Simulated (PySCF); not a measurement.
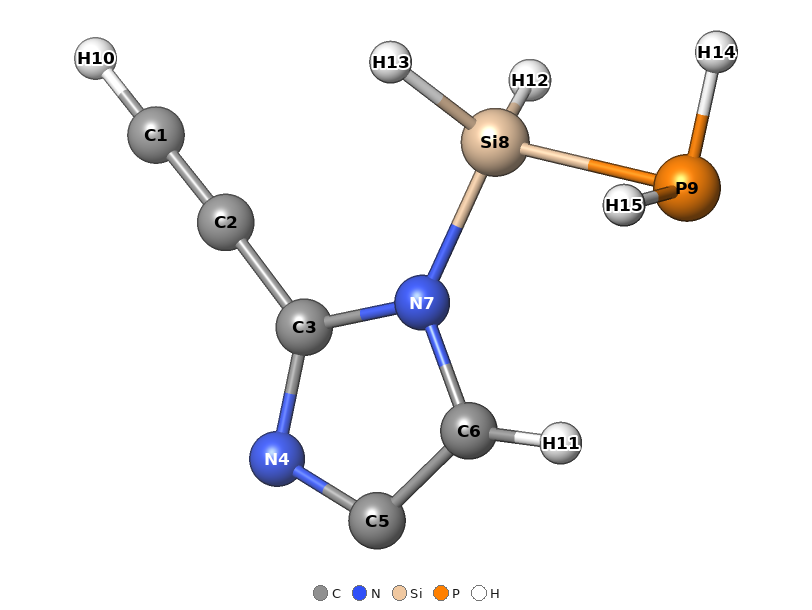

The species is neutral and a spin doublet. Computed geometry: GFN2-xTB optimisation. No frequency run is at hand to confirm it as a minimum. Method: UKS B3LYP, pcH-1 on C H N P Si, non-relativistic (PySCF 2.14.0). Fermi-contact and spin-dipolar terms alone, no spin-orbit part.

Which nucleus has the largest dipolar (anisotropic) hyperfine coupling?

13C at C5: principal values −69.0, −53.6, 122.6 MHz.

List the isotropic and dipolar parts for the nuclei with the largest dipolar parts, one of each equivalent set.

```
atom  isotope  a_iso (MHz)   dipolar part (MHz)
  C5      13C        641.0  −69.0, −53.6, 122.6
  C6      13C        139.4    −17.0, −4.5, 21.5
 H11       1H          1.6     −6.5, −4.5, 11.0
  C3      13C        112.4      −5.1, −4.8, 9.8
  N4      14N         87.3      −5.1, −2.2, 7.3
  N7      14N          4.8      −2.5, −0.9, 3.4
  C2      13C         −1.3      −1.1, −0.6, 1.7
  C1      13C          1.2      −1.0, −0.5, 1.4
```

The geometry is semi-empirical. Around P, Si such bond lengths and angles can be off by a tenth of an ångström or more and by several degrees, and values that hang on the shape move with them.

The PySCF run behind this (15 atoms in its input) took 2.4 min of wall time on one thread of Intel Xeon Platinum 8259CL, with a peak memory of 1.1 GiB. The host was shared, so the time is rough.
